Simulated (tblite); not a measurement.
# SiP2H6 (SMILES P[SiH2]P): GFN2-xTB

Aim: the electronic atomisation energy of SiP2H6 at GFN2-xTB, from 4 runs. Input form: a Python script.

The results are computed with tblite 0.8.0.

16 further runs of the same task are left out: 16 set aside as unsound or not needed.

### 1 The system as given

The species is SiP2H6 (9 atoms), meant as a singlet with charge 0. As SMILES, `P[SiH2]P`. Geometry: optimised at GFN2-xTB. This is one conformer, not always the lowest.

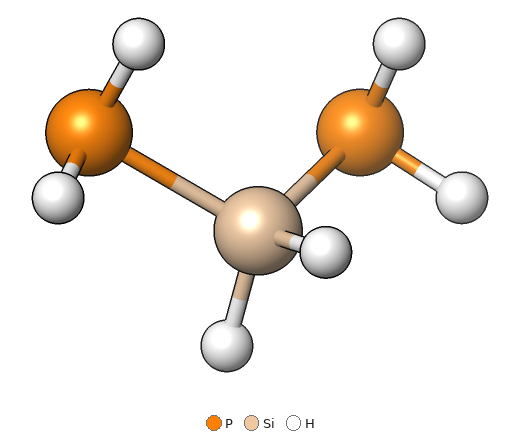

The structure, seen from a chosen angle (phosphorus orange, silicon light orange, hydrogen white).

### 2 The harmonic vibrations at GFN2-xTB

Contents of input.xyz:

```xyz
9
start geometry
P     -1.510735     0.726220    -1.097161
Si     0.324682     0.509236     0.175139
P     -0.058422    -1.143348     1.644042
H     -1.257985    -0.379428    -1.890725
H     -0.913510     1.586223    -1.998687
H      0.467921     1.749446     0.944356
H      1.559634     0.324708    -0.605352
H      0.138818    -2.174969     0.742340
H      1.249617    -1.198099     2.086038
```

Contents of xtb_job.py:

```python
import json
import numpy as np
from tblite.interface import Calculator
from tblite.interface import symbols_to_numbers
from ase.data import atomic_masses

symbols = list(map(str, np.loadtxt("input.xyz", skiprows=2, usecols=0, dtype=str, ndmin=1)))
numbers = np.array(symbols_to_numbers(symbols))
positions = np.loadtxt("input.xyz", skiprows=2, usecols=(1, 2, 3), ndmin=2) / 0.5291772

calculator = Calculator("GFN2-xTB", numbers, positions, charge=0, uhf=0)
calculator.set("verbosity", 0)
calculator.set("accuracy", 0.01)
res = calculator.singlepoint()
h = 0.005  # bohr
n = positions.size
H, D = np.zeros((n, n)), np.zeros((n, 3))
for a in range(n):
    g, d = [], []
    for sign in (1, -1):
        x = positions.ravel().copy()
        x[a] += sign * h
        calculator.update(x.reshape(-1, 3))
        y = calculator.singlepoint()
        g.append(y.get('gradient').ravel())
        d.append(y.get('dipole'))
    H[a], D[a] = (g[0] - g[1]) / (2 * h), (d[0] - d[1]) / (2 * h)
mass = np.repeat(atomic_masses[numbers], 3)
H = (H + H.T) / 2 / np.sqrt(np.outer(mass, mass))
# project out translations and rotations
com = positions - atomic_masses[numbers] @ positions / atomic_masses[numbers].sum()
T = [np.tile(v, len(numbers)) for v in np.eye(3)] + [np.cross(com, v).ravel() for v in np.eye(3)]
U, sv, _ = np.linalg.svd((np.array(T) * np.sqrt(mass)).T)
Q = U[:, (sv > 1e-3 * sv.max()).sum():]
w, V = np.linalg.eigh(Q.T @ H @ Q)
freq = np.sign(w) * np.sqrt(np.abs(w)) * 5140.487
inten = (((Q @ V).T / np.sqrt(mass)) @ D) ** 2
inten = inten.sum(axis=1) * 974.88
print(f"E = {res.get('energy'):.8f} Eh, max gradient {np.abs(res.get('gradient')).max():.2e} Eh/bohr")
print("mode   frequency/cm^-1   IR/(km/mol)")
for i, (v, s) in enumerate(zip(freq, inten), 1):
    print(f"{i:4d} {v:14.2f} {s:14.3f}")
zpe = freq[freq > 0].sum() / 2 / 219474.63
print(f"imaginary modes: {(freq < -10).sum()}, zero-point energy {zpe:.6f} Eh = {zpe * 27.211386:.4f} eV")
out = {k: np.asarray(res.get(k)).tolist() for k in ("energy", "gradient", "charges", "dipole", "orbital-energies", "orbital-occupations")}
out.update(symbols=symbols, positions=(positions * 0.529177210903).tolist(), frequencies=freq.tolist(), intensities=inten.tolist(), zpe=zpe)
json.dump(out, open("results.json", "w"))
```

Command:

```bash
$ python xtb_job.py
```

Output:

```text
E = -9.81045979 Eh, max gradient 2.79e-05 Eh/bohr
mode   frequency/cm^-1   IR/(km/mol)
   1          83.26          4.030
   2          98.93          2.763
   3         110.63          7.368
   4         375.08         40.454
   5         441.96         13.539
   6         499.59         27.284
   7         519.23          0.610
   8         592.51        357.120
   9         687.65         33.515
  10         697.19         12.201
  11         708.77          1.065
  12         712.99        193.125
  13         779.96        247.205
  14        1137.27         17.820
  15        1143.38          9.483
  16        2160.50        209.058
  17        2224.27        113.382
  18        2299.92          1.164
  19        2307.62        223.993
  20        2388.37         78.039
  21        2392.94        186.237
imaginary modes: 0, zero-point energy 0.050944 Eh = 1.3863 eV
```

Wall time 0.55 s (1 thread of Intel Xeon at 2.70GHz, shared host).

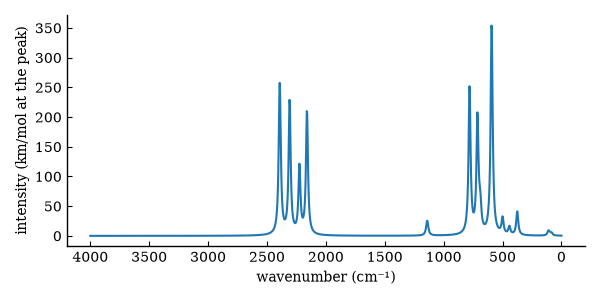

Harmonic infrared spectrum, unscaled, lines broadened by 10 cm⁻¹.

### 3 The H atom: the energy at GFN2-xTB

Contents of calc.py:

```python
import json
import numpy as np
from tblite.interface import Calculator

symbols = ["H"]
numbers = np.array([1])
positions = np.array([  # bohr
    [0.000000, 0.000000, 0.000000],
])

xtb = Calculator("GFN2-xTB", numbers, positions, charge=0, uhf=1)
xtb.set("verbosity", 0)
xtb.set("accuracy", 0.1)
xtb.add("spin-polarization", 1.0)
res = xtb.singlepoint()

print(f"Energy: {res.get('energy') * 27.211386:.8f} eV")
eps = np.atleast_2d(res.get("orbital-energies")) * 27.211386
occ = np.atleast_2d(res.get("orbital-occupations"))
filled = occ.sum(axis=0) if eps.shape[0] == 1 else occ[0]
homo = np.nonzero(filled > 0.5)[0].max()
print("  MO   occupation   energy/eV")
for i in range(max(0, homo - 4), min(eps.shape[1], homo + 5)):
    print(f"{i + 1:4d} {filled[i]:10.4f} {eps[0, i]:12.4f}")
mu = res.get("dipole") * 2.541746
print(f"dipole: {np.linalg.norm(mu):.4f} D, components " + " ".join(f"{c:.4f}" for c in mu))
q = res.get("charges")
print("Charges:", " ".join(f"{s}{i + 1}={c:+.4f}" for i, (s, c) in enumerate(zip(symbols, q))))
out = {k: np.asarray(res.get(k)).tolist() for k in ("energy", "gradient", "charges", "dipole", "orbital-energies", "orbital-occupations")}
out.update(symbols=symbols, positions=(positions * 0.529177210903).tolist())
json.dump(out, open("results.json", "w"))
```

Run the same way, it converges to -0.42930 Eh (log not shown).

### 4 The P atom: the energy at GFN2-xTB

Contents of calc.py:

```python
"""GFN2-xTB single point"""
import json
import numpy as np
from tblite.interface import Calculator

symbols = ["P"]
numbers = np.array([15])
positions = np.array([  # bohr
    [0.000000, 0.000000, 0.000000],
])

calc = Calculator("GFN2-xTB", numbers, positions, charge=0, uhf=3)
calc.set("verbosity", 0)
calc.set("accuracy", 0.1)
calc.add("spin-polarization", 1.0)
result = calc.singlepoint()

print(f"Total energy: {result.get('energy'):.8f} Eh")
eps = np.atleast_2d(result.get("orbital-energies")) * 27.211386
occ = np.atleast_2d(result.get("orbital-occupations"))
filled = occ.sum(axis=0) if eps.shape[0] == 1 else occ[0]
homo = np.nonzero(filled > 0.5)[0].max()
print("  MO   occupation   energy/eV")
for i in range(max(0, homo - 4), min(eps.shape[1], homo + 5)):
    print(f"{i + 1:4d} {filled[i]:10.4f} {eps[0, i]:12.4f}")
mu = result.get("dipole") * 2.541746
print(f"dipole: {np.linalg.norm(mu):.4f} D, components " + " ".join(f"{c:.4f}" for c in mu))
q = result.get("charges")
print("Charges:", " ".join(f"{s}{i + 1}={c:+.4f}" for i, (s, c) in enumerate(zip(symbols, q))))
out = {k: np.asarray(result.get(k)).tolist() for k in ("energy", "gradient", "charges", "dipole", "orbital-energies", "orbital-occupations")}
out.update(symbols=symbols, positions=(positions * 0.529177210903).tolist())
json.dump(out, open("results.json", "w"))
```

Run the same way, it converges to -2.44123 Eh (log not shown).

### 5 The Si atom: a single-point energy at GFN2-xTB

Contents of run.py:

```python
# GFN2-xTB single point
import json
import numpy as np
from tblite.interface import Calculator

symbols = ["Si"]
numbers = np.array([14])
positions = np.array([  # bohr
    [0.000000, 0.000000, 0.000000],
])

calc = Calculator("GFN2-xTB", numbers, positions, charge=0, uhf=2)
calc.set("accuracy", 0.1)
calc.add("spin-polarization", 1.0)
wfn = calc.singlepoint()

print(f"Energy: {wfn.get('energy') * 2625.4996:.8f} kJ/mol")
eps = np.atleast_2d(wfn.get("orbital-energies")) * 27.211386
occ = np.atleast_2d(wfn.get("orbital-occupations"))
filled = occ.sum(axis=0) if eps.shape[0] == 1 else occ[0]
homo = np.nonzero(filled > 0.5)[0].max()
print("  MO   occupation   energy/eV")
for i in range(max(0, homo - 4), min(eps.shape[1], homo + 5)):
    print(f"{i + 1:4d} {filled[i]:10.4f} {eps[0, i]:12.4f}")
mu = wfn.get("dipole") * 2.541746
print(f"dipole: {np.linalg.norm(mu):.4f} D, components " + " ".join(f"{c:.4f}" for c in mu))
q = wfn.get("charges")
print("Charges:", " ".join(f"{s}{i + 1}={c:+.4f}" for i, (s, c) in enumerate(zip(symbols, q))))
out = {k: np.asarray(wfn.get(k)).tolist() for k in ("energy", "gradient", "charges", "dipole", "orbital-energies", "orbital-occupations")}
out.update(symbols=symbols, positions=(positions * 0.529177210903).tolist())
json.dump(out, open("results.json", "w"))
```

Command:

```bash
$ python run.py
```

Output:

```text
------------------------------------------------------------
  cycle        total energy    energy error   density error
------------------------------------------------------------
      1     -1.598359938455  -1.5983599E+00   4.3301270E-01
      2     -1.598359938455   0.0000000E+00   2.5980762E-01
      3     -1.598359938455   0.0000000E+00   1.5586899E-05
      4     -1.598359938455   0.0000000E+00   5.4515992E-14
------------------------------------------------------------

 total:                                   0.001 sec
Energy: -4196.49337907 kJ/mol
  MO   occupation   energy/eV
   1     1.0000     -13.7614
   2     0.6667      -5.6229
   3     0.6667      -5.6229
   4     0.6667      -5.6229
   5     0.0000       0.2761
   6     0.0000       0.2761
   7     0.0000       0.2761
   8     0.0000       0.2761
dipole: 0.0000 D, components 0.0000 0.0000 0.0000
Charges: Si1=+0.0000
```

Wall time 0.17 s (1 thread of Intel Xeon at 2.70GHz, shared host).

### 6 Outcome

Level: GFN2-xTB.

| quantity | value |
| --- | --- |
| molecule: total energy | -9.81046 Eh |
| molecule: dipole moment | 2.67 D |
| molecule: HOMO energy | -10.57 eV |
| molecule: LUMO energy | -6.20 eV |
| molecule: HOMO–LUMO gap | 4.36 eV |
| molecule: largest force on an atom | 0.002 eV/Å |
| molecule: lowest harmonic wavenumber | 83 cm⁻¹ |
| molecule: highest harmonic wavenumber | 2393 cm⁻¹ |
| molecule: zero-point energy | 133.8 kJ/mol |
| H atom: total energy | -0.42930 Eh |
| H atom: dipole moment | 0.00 D |
| H atom: HOMO energy (as the program lists it) | -12.66 eV |
| H atom: largest force on an atom | 0.000 eV/Å |
| P atom: total energy | -2.44123 Eh |
| P atom: dipole moment | 0.00 D |
| P atom: HOMO energy (as the program lists it) | -10.98 eV |
| P atom: LUMO energy (as the program lists it) | -1.11 eV |
| P atom: largest force on an atom | 0.000 eV/Å |
| Si atom: total energy | -1.59836 Eh |
| Si atom: dipole moment | 0.00 D |
| Si atom: HOMO energy (as the program lists it) | -5.62 eV |
| Si atom: LUMO energy (as the program lists it) | 0.28 eV |
| Si atom: largest force on an atom | 0.000 eV/Å |
| electronic atomisation energy | 20.514 eV |

In words: Taking the molecule apart into free atoms costs 20.51 eV (1979 kJ/mol), before zero-point energy and without spin-orbit coupling. Tight-binding and semi-empirical models aren't fitted to free atoms, so this value can be far from the true one. All 21 modes (molecule) are real, so the shape is a minimum at this level. Mulliken charges (molecule) run from -0.24 on P1 to +0.46 on Si2.
